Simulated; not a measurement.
# Molecular dynamics of CH4Cl2Sn (part 3 of 4)

The same run, continued: CH4Cl2Sn; RKS PBE0/def2-SVP. It belongs to a series of runs on one base structure; here: dynamics from the highest image of the converged band.

Geometry of the input (Å):
```
Sn -0.4138  0.0499  0.4247
H  0.8392  0.2632  1.6870
Cl 2.1848  -0.3743  0.7425
Cl -0.5569  1.7595  -1.2108
C  -1.0120  -1.7019  -0.6723
H  -0.7876  -2.5989  -0.0797
H  -2.0880  -1.6453  -0.8880
H  -0.4439  -1.7109  -1.6130
```

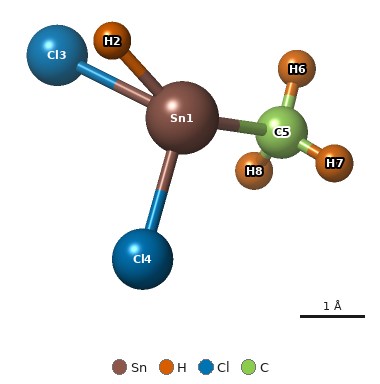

**Figure 1.** The geometry at step 65 of the log (ball-and-stick view, seen at a tilt; atoms are numbered from 1 in the order of the input).

Trajectory as extended XYZ, continued:
```
8
Properties=species:S:1:pos:R:3:forces:R:3 step=8 time_fs=4.0 energy=-31961.37548 temperature=60.4
Sn   -0.4113    0.0503    0.4244    0.1930  -0.0951   0.3818
H     0.8658    0.2571    1.7437   -0.2090  -0.0900  -0.4223
Cl    2.1764   -0.3689    0.7406    0.0218   0.0219   0.0906
Cl   -0.5542    1.7547   -1.2073    0.0021   0.0785  -0.0768
C    -1.0236   -1.7089   -0.6783    1.0024  -0.0164   0.1216
H    -0.7805   -2.6116   -0.0901   -0.2476   0.1798  -0.0609
H    -2.0800   -1.5972   -0.8827   -0.5772  -0.1528  -0.1385
H    -0.4365   -1.7260   -1.6139   -0.1855   0.0741   0.1046
8
Properties=species:S:1:pos:R:3:forces:R:3 step=12 time_fs=6.0 energy=-31961.36796 temperature=50.8
Sn   -0.4100    0.0505    0.4244    0.1562  -0.1657   0.4156
H     0.8687    0.2496    1.7515   -0.2208  -0.0876  -0.4553
Cl    2.1722   -0.3662    0.7397    0.0626   0.0152   0.1031
Cl   -0.5529    1.7524   -1.2057    0.0017   0.1088  -0.1065
C    -1.0245   -1.7126   -0.6807   -0.3221   0.5194   0.0138
H    -0.7893   -2.6074   -0.0995   -0.2009  -0.1552   0.1705
H    -2.1125   -1.5801   -0.8884    0.5525  -0.3154   0.0668
H    -0.4427   -1.7300   -1.6076   -0.0292   0.0804  -0.2081
8
Properties=species:S:1:pos:R:3:forces:R:3 step=15 time_fs=7.5 energy=-31961.35934 temperature=40.0
Sn   -0.4090    0.0506    0.4245    0.0730  -0.2287   0.3676
H     0.8654    0.2418    1.7460   -0.1925  -0.0629  -0.3921
Cl    2.1691   -0.3641    0.7391    0.1084  -0.0006   0.0913
Cl   -0.5520    1.7507   -1.2045    0.0009   0.1279  -0.1242
C    -1.0255   -1.7144   -0.6824   -0.8285   0.7490   0.0010
H    -0.8011   -2.6072   -0.1029   -0.1489  -0.2931   0.2554
H    -2.1260   -1.5747   -0.8916    0.9352  -0.3575   0.1335
H    -0.4485   -1.7310   -1.6073    0.0525   0.0657  -0.3325
8
Properties=species:S:1:pos:R:3:forces:R:3 step=19 time_fs=9.5 energy=-31961.38424 temperature=71.6
Sn   -0.4076    0.0506    0.4248   -0.1001  -0.3203   0.2160
H     0.8549    0.2295    1.7262   -0.1095  -0.0041  -0.2011
Cl    2.1651   -0.3614    0.7384    0.1870  -0.0343   0.0496
Cl   -0.5506    1.7486   -1.2031   -0.0010   0.1499  -0.1422
C    -1.0291   -1.7149   -0.6847   -0.3459   0.5301   0.0793
H    -0.8217   -2.6158   -0.0996   -0.1047  -0.0965   0.1023
H    -2.1148   -1.5791   -0.8918    0.4763  -0.2487   0.0441
H    -0.4548   -1.7303   -1.6171   -0.0022   0.0240  -0.1479
8
Properties=species:S:1:pos:R:3:forces:R:3 step=23 time_fs=11.5 energy=-31961.38407 temperature=71.4
Sn   -0.4062    0.0506    0.4251   -0.3281  -0.4118  -0.0096
H     0.8403    0.2171    1.6990    0.0148   0.0707   0.0733
Cl    2.1613   -0.3586    0.7378    0.2766  -0.0756  -0.0095
Cl   -0.5493    1.7467   -1.2019   -0.0035   0.1676  -0.1544
C    -1.0336   -1.7136   -0.6867    0.8524   0.0539   0.2293
H    -0.8463   -2.6277   -0.0927   -0.0378   0.2459  -0.1521
H    -2.0876   -1.5927   -0.8907   -0.6594  -0.0236  -0.1698
H    -0.4613   -1.7287   -1.6321   -0.1151  -0.0271   0.1928
8
Properties=species:S:1:pos:R:3:forces:R:3 step=27 time_fs=13.5 energy=-31961.36603 temperature=48.5
Sn   -0.4050    0.0504    0.4254   -0.5624  -0.4857  -0.2423
H     0.8263    0.2074    1.6745    0.1448   0.1382   0.3459
Cl    2.1578   -0.3560    0.7372    0.3604  -0.1125  -0.0642
Cl   -0.5480    1.7449   -1.2008   -0.0055   0.1809  -0.1620
C    -1.0355   -1.7122   -0.6881    1.0131  -0.0617   0.2651
H    -0.8721   -2.6311   -0.0910    0.0922   0.2969  -0.2063
H    -2.0831   -1.6074   -0.8955   -0.9601   0.1122  -0.2207
H    -0.4718   -1.7281   -1.6405   -0.0825  -0.0683   0.2845
8
Properties=species:S:1:pos:R:3:forces:R:3 step=31 time_fs=15.5 energy=-31961.36728 temperature=49.7
Sn   -0.4039    0.0501    0.4256   -0.7128  -0.5219  -0.3782
H     0.8176    0.2029    1.6630    0.2141   0.1740   0.5006
Cl    2.1547   -0.3535    0.7365    0.4178  -0.1344  -0.0951
Cl   -0.5467    1.7434   -1.1998   -0.0061   0.1917  -0.1679
C    -1.0347   -1.7108   -0.6886   -0.3110   0.2598   0.1077
H    -0.8943   -2.6242   -0.0964    0.2339   0.0058  -0.0197
H    -2.1108   -1.6183   -0.9080    0.0581   0.1122  -0.0020
H    -0.4850   -1.7300   -1.6390    0.1060  -0.0873   0.0545
8
Properties=species:S:1:pos:R:3:forces:R:3 step=35 time_fs=17.5 energy=-31961.34860 temperature=26.1
Sn   -0.4031    0.0495    0.4257   -0.7037  -0.5136  -0.3422
H     0.8168    0.2049    1.6700    0.1680   0.1655   0.4588
Cl    2.1520   -0.3512    0.7357    0.4353  -0.1375  -0.0951
Cl   -0.5454    1.7421   -1.1991   -0.0052   0.2033  -0.1742
C    -1.0348   -1.7085   -0.6887   -1.3335   0.5063  -0.0331
H    -0.9078   -2.6171   -0.1025    0.3052  -0.2586   0.1680
H    -2.1372   -1.6249   -0.9206    0.8738   0.1116   0.1894
H    -0.4941   -1.7352   -1.6355    0.2601  -0.0771  -0.1717
8
Properties=species:S:1:pos:R:3:forces:R:3 step=38 time_fs=19.0 energy=-31961.35759 temperature=37.5
Sn   -0.4026    0.0491    0.4257   -0.5924  -0.4834  -0.2109
H     0.8204    0.2105    1.6868    0.0625   0.1340   0.3105
Cl    2.1503   -0.3495    0.7350    0.4224  -0.1296  -0.0790
Cl   -0.5444    1.7412   -1.1987   -0.0042   0.2135  -0.1792
C    -1.0374   -1.7059   -0.6889   -1.2407   0.3711  -0.0715
H    -0.9104   -2.6173   -0.1035    0.2881  -0.1957   0.1497
H    -2.1374   -1.6270   -0.9258    0.8243   0.1373   0.1994
H    -0.4950   -1.7411   -1.6364    0.2399  -0.0472  -0.1190
8
Properties=species:S:1:pos:R:3:forces:R:3 step=42 time_fs=21.0 energy=-31961.38011 temperature=66.1
Sn   -0.4021    0.0483    0.4257   -0.3629  -0.4257   0.0271
H     0.8268    0.2224    1.7187   -0.1236   0.0765   0.0416
Cl    2.1485   -0.3474    0.7340    0.3815  -0.1129  -0.0509
Cl   -0.5431    1.7403   -1.1983   -0.0036   0.2270  -0.1829
C    -1.0440   -1.7014   -0.6893   -0.0650  -0.1248   0.0011
H    -0.9047   -2.6229   -0.1005    0.1846   0.1474  -0.0344
H    -2.1135   -1.6250   -0.9268   -0.0820   0.1909   0.0268
H    -0.4887   -1.7502   -1.6405    0.0711   0.0215   0.1715
8
Properties=species:S:1:pos:R:3:forces:R:3 step=46 time_fs=23.0 energy=-31961.36452 temperature=46.6
Sn   -0.4018    0.0473    0.4257   -0.1130  -0.3619   0.2418
H     0.8285    0.2372    1.7523   -0.3094   0.0261  -0.2004
Cl    2.1470   -0.3454    0.7330    0.3306  -0.0994  -0.0366
Cl   -0.5419    1.7396   -1.1981   -0.0052   0.2354  -0.1777
C    -1.0507   -1.6974   -0.6897    1.1269  -0.4669   0.1446
H    -0.8920   -2.6233   -0.0985    0.0416   0.3584  -0.1349
H    -2.0929   -1.6158   -0.9269   -1.0097   0.2062  -0.1671
H    -0.4796   -1.7585   -1.6384   -0.0618   0.1021   0.3303
8
Properties=species:S:1:pos:R:3:forces:R:3 step=50 time_fs=25.0 energy=-31961.37594 temperature=61.0
Sn   -0.4014    0.0463    0.4257    0.1176  -0.3031   0.3662
H     0.8184    0.2531    1.7786   -0.4683   0.0046  -0.3349
Cl    2.1459   -0.3435    0.7319    0.2826  -0.0981  -0.0567
Cl   -0.5406    1.7391   -1.1981   -0.0103   0.2341  -0.1581
C    -1.0544   -1.6946   -0.6896    0.7109  -0.2624   0.1083
H    -0.8776   -2.6112   -0.1010   -0.0717   0.1786   0.0034
H    -2.1063   -1.5992   -0.9324   -0.5374   0.0838  -0.0615
H    -0.4723   -1.7629   -1.6248   -0.0234   0.1624   0.1334
8
Properties=species:S:1:pos:R:3:forces:R:3 step=54 time_fs=27.0 energy=-31961.38276 temperature=69.9
Sn   -0.4011    0.0452    0.4258    0.3268  -0.2637   0.3666
H     0.7904    0.2693    1.7925   -0.5973   0.0263  -0.3218
Cl    2.1452   -0.3418    0.7308    0.2363  -0.1144  -0.1246
Cl   -0.5393    1.7389   -1.1982   -0.0201   0.2218  -0.1211
C    -1.0559   -1.6927   -0.6892   -0.4967   0.2528  -0.0040
H    -0.8658   -2.5929   -0.1030   -0.1327  -0.1968   0.2467
H    -2.1383   -1.5796   -0.9398    0.5790  -0.1158   0.1779
H    -0.4656   -1.7613   -1.6067    0.1046   0.1899  -0.2199
8
Properties=species:S:1:pos:R:3:forces:R:3 step=58 time_fs=29.0 energy=-31961.40516 temperature=99.1
Sn   -0.4006    0.0439    0.4261    0.5310  -0.2607   0.2202
H     0.7397    0.2866    1.7946   -0.6923   0.0995  -0.1413
Cl    2.1447   -0.3401    0.7295    0.1756  -0.1475  -0.2408
Cl   -0.5381    1.7390   -1.1985   -0.0361   0.1999  -0.0659
C    -1.0588   -1.6900   -0.6888   -0.8011   0.4285   0.0217
H    -0.8591   -2.5812   -0.0962   -0.1893  -0.2850   0.2681
H    -2.1506   -1.5642   -0.9410    0.9200  -0.2263   0.2293
H    -0.4554   -1.7524   -1.5961    0.0922   0.1915  -0.2914
8
Properties=species:S:1:pos:R:3:forces:R:3 step=62 time_fs=31.0 energy=-31961.48299 temperature=199.0
Sn   -0.4000    0.0426    0.4265    0.7484  -0.3099  -0.0943
H     0.6626    0.3079    1.7917   -0.7373   0.2247   0.2105
Cl    2.1443   -0.3386    0.7280    0.0692  -0.1858  -0.3862
Cl   -0.5369    1.7393   -1.1989   -0.0593   0.1699   0.0058
C    -1.0639   -1.6861   -0.6883    0.1506   0.1041   0.2367
H    -0.8596   -2.5792   -0.0801   -0.2499   0.0093  -0.0031
H    -2.1311   -1.5569   -0.9342    0.1846  -0.1754   0.0297
H    -0.4422   -1.7363   -1.5954   -0.1063   0.1631   0.0009
8
Properties=species:S:1:pos:R:3:forces:R:3 step=65 time_fs=32.5 energy=-31961.54150 temperature=274.8
Sn   -0.3993    0.0416    0.4267    0.9408  -0.3835  -0.4276
H     0.5864    0.3293    1.7942   -0.7374   0.3434   0.5574
Cl    2.1441   -0.3377    0.7265   -0.0661  -0.2053  -0.4924
Cl   -0.5360    1.7396   -1.1991   -0.0812   0.1428   0.0672
C    -1.0676   -1.6828   -0.6875    1.1108  -0.1551   0.4780
H    -0.8661   -2.5782   -0.0675   -0.2481   0.2112  -0.2072
H    -2.1103   -1.5559   -0.9279   -0.6863  -0.0687  -0.1934
H    -0.4345   -1.7201   -1.5956   -0.2325   0.1151   0.2181
8
Properties=species:S:1:pos:R:3:forces:R:3 step=69 time_fs=34.5 energy=-31961.67449 temperature=446.6
Sn   -0.3982    0.0400    0.4269    1.3220  -0.4917  -0.8494
H     0.4601    0.3698    1.8175   -0.7595   0.4891   0.9672
Cl    2.1438   -0.3366    0.7242   -0.3474  -0.2014  -0.5978
Cl   -0.5349    1.7402   -1.1994   -0.1138   0.1030   0.1499
C    -1.0695   -1.6789   -0.6850    1.1558  -0.0762   0.6344
H    -0.8827   -2.5702   -0.0575   -0.1390   0.1561  -0.2498
H    -2.1060   -1.5567   -0.9262   -0.9241  -0.0038  -0.2761
H    -0.4317   -1.6948   -1.5888   -0.1940   0.0249   0.2216
8
Properties=species:S:1:pos:R:3:forces:R:3 step=73 time_fs=36.5 energy=-31961.91646 temperature=758.1
Sn   -0.3967    0.0384    0.4268    1.9368  -0.4927  -0.8754
H     0.3042    0.4286    1.8765   -0.9242   0.5095   0.9587
Cl    2.1430   -0.3357    0.7211   -0.7311  -0.1560  -0.6404
Cl   -0.5340    1.7408   -1.1996   -0.1432   0.0638   0.2193
C    -1.0680   -1.6751   -0.6805   -0.3482   0.4083   0.5003
H    -0.9044   -2.5572   -0.0564    0.0396  -0.2085  -0.0531
H    -2.1326   -1.5581   -0.9340    0.1286  -0.0576  -0.0443
H    -0.4358   -1.6687   -1.5744    0.0417  -0.0668  -0.0652
8
Properties=species:S:1:pos:R:3:forces:R:3 step=77 time_fs=38.5 energy=-31962.20404 temperature=1128.6
Sn   -0.3945    0.0365    0.4265    2.5898  -0.2573  -0.2520
H     0.1127    0.5062    1.9701   -1.1316   0.2925   0.2999
Cl    2.1415   -0.3349    0.7174   -1.1429  -0.0791  -0.6139
Cl   -0.5332    1.7416   -1.1994   -0.1583   0.0283   0.2619
C    -1.0676   -1.6701   -0.6744   -1.4098   0.6391   0.3306
H    -0.9247   -2.5517   -0.0575    0.1702  -0.4240   0.0680
H    -2.1555   -1.5615   -0.9437    0.8927  -0.0556   0.1501
H    -0.4385   -1.6450   -1.5622    0.1899  -0.1440  -0.2446
8
Properties=species:S:1:pos:R:3:forces:R:3 step=81 time_fs=40.5 energy=-31962.48365 temperature=1488.1
Sn   -0.3914    0.0346    0.4260    2.8410   0.1735   0.7091
H    -0.1211    0.5944    2.0742   -1.0592  -0.1079  -0.6885
Cl    2.1387   -0.3343    0.7131   -1.4840   0.0105  -0.5243
Cl   -0.5326    1.7424   -1.1991   -0.1497  -0.0045   0.2739
C    -1.0713   -1.6632   -0.6673   -1.0093   0.2568   0.2522
H    -0.9388   -2.5610   -0.0569    0.1997  -0.1716  -0.0933
H    -2.1475   -1.5667   -0.9484    0.6009   0.0543   0.1125
H    -0.4348   -1.6269   -1.5581    0.0607  -0.2111  -0.0415
8
Properties=species:S:1:pos:R:3:forces:R:3 step=85 time_fs=42.5 energy=-31962.62920 temperature=1675.8
Sn   -0.3875    0.0328    0.4258    2.5477   0.6245   1.4897
H    -0.3944    0.6785    2.1526   -0.6178  -0.5129  -1.4937
Cl    2.1344   -0.3336    0.7081   -1.7011   0.0933  -0.3958
Cl   -0.5321    1.7431   -1.1984   -0.1178  -0.0358   0.2654
C    -1.0780   -1.6555   -0.6593    0.3532  -0.3511   0.2914
H    -0.9455   -2.5764   -0.0600    0.1629   0.2195  -0.2894
H    -2.1190   -1.5696   -0.9494   -0.4741   0.2081  -0.1235
H    -0.4291   -1.6167   -1.5553   -0.1530  -0.2455   0.2558
8
Properties=species:S:1:pos:R:3:forces:R:3 step=88 time_fs=44.0 energy=-31962.65240 temperature=1706.3
Sn   -0.3840    0.0315    0.4260    2.0947   0.8967   1.8108
H    -0.6158    0.7296    2.1757   -0.1512  -0.7407  -1.8314
Cl    2.1299   -0.3331    0.7041   -1.7874   0.1444  -0.2928
Cl   -0.5319    1.7437   -1.1977   -0.0835  -0.0572   0.2533
C    -1.0825   -1.6503   -0.6527    0.9990  -0.5965   0.2744
H    -0.9463   -2.5835   -0.0690    0.1190   0.3120  -0.2731
H    -2.1067   -1.5670   -0.9526   -0.9936   0.2728  -0.2298
H    -0.4281   -1.6152   -1.5476   -0.1970  -0.2315   0.2885
8
Properties=species:S:1:pos:R:3:forces:R:3 step=92 time_fs=46.0 energy=-31962.66638 temperature=1724.1
Sn   -0.3788    0.0301    0.4267    1.3825   1.1378   1.9045
H    -0.9142    0.7725    2.1453    0.4903  -0.9142  -1.9389
Cl    2.1222   -0.3322    0.6985   -1.8244   0.1968  -0.1633
Cl   -0.5316    1.7444   -1.1965   -0.0300  -0.0807   0.2340
C    -1.0861   -1.6451   -0.6432    0.3793  -0.4573  -0.0394
H    -0.9436   -2.5836   -0.0892    0.0568   0.0659  -0.0079
H    -2.1206   -1.5547   -0.9635   -0.4026   0.2156   0.0025
H    -0.4327   -1.6206   -1.5288   -0.0519  -0.1639   0.0085
8
Properties=species:S:1:pos:R:3:forces:R:3 step=96 time_fs=48.0 energy=-31962.64928 temperature=1702.4
Sn   -0.3731    0.0290    0.4281    0.6870   1.2305   1.6930
H    -1.1940    0.7809    2.0415    1.0429  -0.9470  -1.7343
Cl    2.1126   -0.3311    0.6928   -1.7978   0.2340  -0.0478
Cl   -0.5313    1.7450   -1.1950    0.0296  -0.0945   0.2104
C    -1.0886   -1.6412   -0.6339   -0.6721  -0.1350  -0.4419
H    -0.9388   -2.5815   -0.1095   -0.0229  -0.2845   0.3010
H    -2.1486   -1.5343   -0.9740    0.6071   0.0735   0.3668
H    -0.4391   -1.6322   -1.5100    0.1262  -0.0770  -0.3471
8
Properties=species:S:1:pos:R:3:forces:R:3 step=100 time_fs=50.0 energy=-31962.64690 temperature=1699.3
Sn   -0.3672    0.0284    0.4299    0.1047   1.1666   1.2327
H    -1.4345    0.7534    1.8721    1.4264  -0.8463  -1.2771
Cl    2.1009   -0.3298    0.6869   -1.7278   0.2606   0.0567
Cl   -0.5311    1.7455   -1.1934    0.0951  -0.0939   0.1791
C    -1.0929   -1.6379   -0.6259   -0.5965  -0.2423  -0.6425
H    -0.9350   -2.5890   -0.1191   -0.1494  -0.2152   0.3361
H    -2.1561   -1.5110   -0.9713    0.7933  -0.0159   0.4587
H    -0.4416   -1.6469   -1.5033    0.0542  -0.0137  -0.3436
8
Properties=species:S:1:pos:R:3:forces:R:3 step=104 time_fs=52.0 energy=-31962.65013 temperature=1702.9
Sn   -0.3612    0.0281    0.4322   -0.2649   0.9392   0.5573
H    -1.6211    0.6939    1.6544    1.5441  -0.6058  -0.5981
Cl    2.0874   -0.3282    0.6812   -1.6232   0.2807   0.1552
Cl   -0.5307    1.7459   -1.1915    0.1663  -0.0767   0.1384
C    -1.0988   -1.6355   -0.6199    0.6594  -0.7732  -0.5835
H    -0.9370   -2.6035   -0.1167   -0.2817   0.2009   0.1407
H    -2.1362   -1.4879   -0.9520    0.0108   0.0231   0.2221
H    -0.4425   -1.6622   -1.5087   -0.2107   0.0118  -0.0321
8
Properties=species:S:1:pos:R:3:forces:R:3 step=108 time_fs=54.0 energy=-31962.55708 temperature=1583.2
Sn   -0.3553    0.0281    0.4347   -0.3146   0.5694  -0.2607
H    -1.7497    0.6116    1.4143    1.2848  -0.2339   0.2361
Cl    2.0722   -0.3262    0.6756   -1.4819   0.2969   0.2510
Cl   -0.5301    1.7462   -1.1895    0.2411  -0.0442   0.0897
C    -1.1026   -1.6356   -0.6158    1.8307  -1.1153  -0.4150
H    -0.9494   -2.6111   -0.1086   -0.3239   0.4007   0.0138
H    -2.1165   -1.4637   -0.9244   -0.8847   0.1322  -0.0558
H    -0.4512   -1.6772   -1.5158   -0.3515  -0.0059   0.1409
8
Properties=species:S:1:pos:R:3:forces:R:3 step=112 time_fs=56.0 energy=-31962.37778 temperature=1352.0
Sn   -0.3496    0.0283    0.4370   -0.0607   0.1536  -1.0387
H    -1.8303    0.5206    1.1833    0.6715   0.1904   1.0418
Cl    2.0553   -0.3240    0.6702   -1.2969   0.3091   0.3437
Cl   -0.5293    1.7465   -1.1874    0.3135  -0.0003   0.0384
C    -1.1010   -1.6390   -0.6131    1.3599  -0.7815  -0.4555
H    -0.9739   -2.6048   -0.0993   -0.2465   0.1315   0.0964
H    -2.1264   -1.4349   -0.8978   -0.5232   0.0721   0.0272
H    -0.4724   -1.6925   -1.5188   -0.2175  -0.0750  -0.0534
8
Properties=species:S:1:pos:R:3:forces:R:3 step=115 time_fs=57.5 energy=-31962.18451 temperature=1103.2
Sn   -0.3452    0.0285    0.4386    0.1385  -0.0934  -1.4558
H    -1.8724    0.4561    1.0342    0.1843   0.4492   1.4747
Cl    2.0417   -0.3221    0.6665   -1.1257   0.3132   0.4093
Cl   -0.5285    1.7467   -1.1858    0.3601   0.0356   0.0045
C    -1.0968   -1.6433   -0.6120    0.3294  -0.2621  -0.5230
H    -0.9987   -2.5963   -0.0901   -0.1513  -0.2024   0.2161
H    -2.1476   -1.4115   -0.8773    0.2916  -0.0878   0.1956
H    -0.4941   -1.7058   -1.5219   -0.0268  -0.1524  -0.3214
8
Properties=species:S:1:pos:R:3:forces:R:3 step=119 time_fs=59.5 energy=-31961.92964 temperature=775.5
Sn   -0.3394    0.0287    0.4403    0.0502  -0.2608  -1.7323
H    -1.9231    0.3855    0.8854   -0.1028   0.6199   1.7332
Cl    2.0226   -0.3192    0.6619   -0.8502   0.3080   0.4887
Cl   -0.5270    1.7470   -1.1837    0.4029   0.0787  -0.0234
C    -1.0905   -1.6496   -0.6120   -0.4690   0.0580  -0.4782
H    -1.0364   -2.5918   -0.0707   -0.0325  -0.3305   0.1980
H    -2.1645   -1.3836   -0.8434    0.9204  -0.2294   0.2374
H    -0.5236   -1.7289   -1.5371    0.0811  -0.2437  -0.4234
```

Cost: the PBE0/def2-SVP dynamics run behind this (8 atoms in its input) took 9.6 min (wall time) on 2 threads of Arm Neoverse V1, with a peak memory of 0.22 GiB. Launch command: `dft run input.yaml --threads 2 --pin off --max-ram 3072MiB --backend cpu --events-out ev --progress --plain --runs-dir out`. The host was shared, so the time is rough. The program was a development build.
